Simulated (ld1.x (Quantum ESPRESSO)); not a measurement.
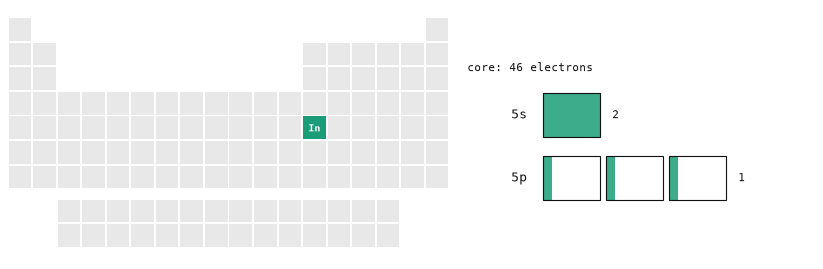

*Left, the place of indium in the periodic table; right, the valence shells of the reference configuration: a box for each of the 2l + 1 orbitals, shaded by the share of the shell that is filled, with the electron count at the right.*

## Run report: In, pseudopotential generation

System: indium (In, Z = 49), core [Kr] 4d10, reference valence 5s2 5p1, valence charge 3.
Method: ultrasoft potential, PBE, scalar-relativistic, made with ld1.x (Quantum ESPRESSO) 7.5.

## What the run reported

- outcome: ended with an error
- hardware: 1 CPU thread, shared host

## What went wrong

The generator stopped with the message “chargeps: negative rho”. In words: the spherical valence density built from the smooth waves and the augmentation charge turned negative at some radius.

## The input
```
 &input
   title='In', zed=49., rel=1, dft='PBE', iswitch=3,
   config='[Kr] 4d10 5s2 5p1',
   nld=2, rlderiv=3.40, eminld=-3.0, emaxld=5.0, deld=0.02
 /
 &inputp
   pseudotype=3, tm=.true., lloc=-1, rcloc=2.35,
   nlcc=.false.,
   which_augfun='PSQ', rmatch_augfun_nc=.true.,
   file_pseudopw='In.UPF', file_wfcaegen='ae.wfc', file_wfcncgen='nc.wfc', file_beta='beta', file_chi='chi', file_wfcusgen='us.wfc'
 /
4
5S  1  0   2.00   0.00  1.60  2.05  0.0
5S  1  0   0.00   0.55  1.60  2.05  0.0
5P  2  1   1.00   0.00  2.90  3.15  0.0
5P  2  1   0.00   1.25  2.90  3.15  0.0
 &test
   configts(1)='5s2 5p1'
 /
```

Run as:
```bash
ld1.x < In.in > In.out
```

## Output
```
     Program LD1 v.7.5
     --------------------------- All-electron run ----------------------------

     In
     scalar relativistic calculation

     atomic number is 49.00
     dft =PBE   lsd =0 sic =0 latt =0  beta=0.20 tr2=1.0E-14
     Exchange-correlation= PBE
                           (   1   4   3   4   0   0   0)
     mesh =1241 r(mesh) = 100.30140 a.u. xmin = -7.00 dx = 0.01250
     1 Ry =  13.60569312 eV, c = 137.03599908

     n l     nl                  e(Ry)          e(Ha)          e(eV)
     1 0     1S 1( 2.00)     -2039.9100     -1019.9550    -27754.3892
     2 0     2S 1( 2.00)      -305.4337      -152.7169     -4155.6374
     2 1     2P 1( 6.00)      -274.1375      -137.0687     -3729.8300
     3 0     3S 1( 2.00)       -57.9587       -28.9793      -788.5681
     3 1     3P 1( 6.00)       -47.7106       -23.8553      -649.1352
     4 0     4S 1( 2.00)        -8.7948        -4.3974      -119.6592
     4 1     4P 1( 6.00)        -5.7424        -2.8712       -78.1300
     3 2     3D 1(10.00)       -31.8038       -15.9019      -432.7123
     4 2     4D 1(10.00)        -1.3688        -0.6844       -18.6233
     5 0     5S 1( 2.00)        -0.6035        -0.3017        -8.2110
     5 1     5P 1( 1.00)        -0.1851        -0.0926        -2.5185

     final scf error:  6.5E-15 reached in  26 iterations

     Etot =  -11763.278081 Ry,   -5881.639040 Ha, -160047.551690 eV

     Ekin =   12261.098761 Ry,    6130.549381 Ha,  166820.747093 eV
     Encl =  -28443.021702 Ry,  -14221.510851 Ha, -386987.024767 eV
     Eh   =    4737.642377 Ry,    2368.821188 Ha,   64458.908302 eV
     Exc  =    -318.997517 Ry,    -159.498758 Ha,   -4340.182318 eV

     normalization and overlap integrals

     s(1S/1S) =  1.000000  <r> =   0.0297  <r2> =    0.0012  r(max) =   0.0192
     s(2S/2S) =  1.000000  <r> =   0.1285  <r2> =    0.0195  r(max) =   0.1090
     s(2P/2P) =  1.000000  <r> =   0.1122  <r2> =    0.0154  r(max) =   0.0870
     s(3S/3S) =  1.000000  <r> =   0.3486  <r2> =    0.1390  r(max) =   0.3153
     s(3P/3P) =  1.000000  <r> =   0.3471  <r2> =    0.1399  r(max) =   0.3075
     s(4S/4S) =  1.000000  <r> =   0.8480  <r2> =    0.8143  r(max) =   0.7658
     s(4P/4P) =  1.000000  <r> =   0.9218  <r2> =    0.9725  r(max) =   0.8152
     s(3D/3D) =  1.000000  <r> =   0.3243  <r2> =    0.1250  r(max) =   0.2581
     s(4D/4D) =  1.000000  <r> =   1.1828  <r2> =    1.6828  r(max) =   0.9354
     s(5S/5S) =  1.000000  <r> =   2.6097  <r2> =    7.8334  r(max) =   2.1612
     s(5P/5P) =  1.000000  <r> =   3.7447  <r2> =   16.6771  r(max) =   2.8453

     ------------------------ End of All-electron run ------------------------

     --------------------- Generating US pseudopotential ---------------------

      Generating local potential from pseudized AE potential:
      Matching radius rcloc =   2.3500

      Local pseudo, rcloc= 2.359 Estimated cut-off energy=     4.44 Ry
      Wfc-us  5S rcutus= 2.030  Estimated cut-off energy=    10.53 Ry
      Wfc-us  5S rcutus= 2.030  Estimated cut-off energy=    12.18 Ry
      Wfc-us  5P rcutus= 3.184  Estimated cut-off energy=     7.51 Ry
      Wfc-us  5P rcutus= 3.184  Estimated cut-off energy=    13.26 Ry

     Q pseudized with Bessel functions
     Expected ecutrho=      75.4643 due to l1=  0   l2=  1

 %%%%%%%%%%%%%%%%%%%%%%%%%%%%%%%%%%%%%%%%%%%%%%%%%%%%%%%%%%%%%%%%%%%%%%%%%%%%%%
     Error in routine chargeps (1):
     negative rho
 %%%%%%%%%%%%%%%%%%%%%%%%%%%%%%%%%%%%%%%%%%%%%%%%%%%%%%%%%%%%%%%%%%%%%%%%%%%%%%

     stopping ...
```

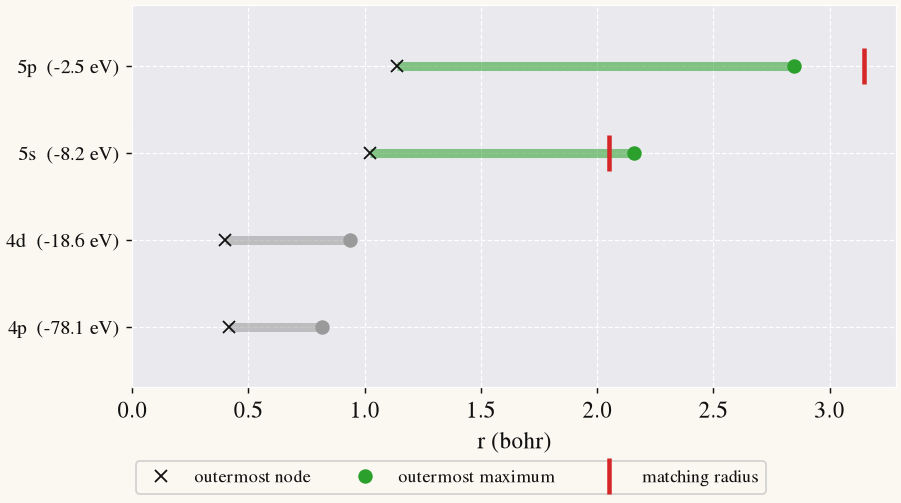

*Outer shells of the all-electron reference atom: each bar runs from the outermost node (or the nucleus) to the outermost maximum of u(r); the tick is the radius chosen for the pseudo-wave. Shells without a tick have no pseudo-wave of their own. Levels, nodes and maxima are from ld1.x, scalar-relativistic.*

- Radii against the shells: 5s: 2.05 bohr, between node and maximum; 5p: 3.15 bohr, outside the maximum.

Time and hardware: the run behind this lasted 0.15 s of wall time on one thread (processor not recorded).
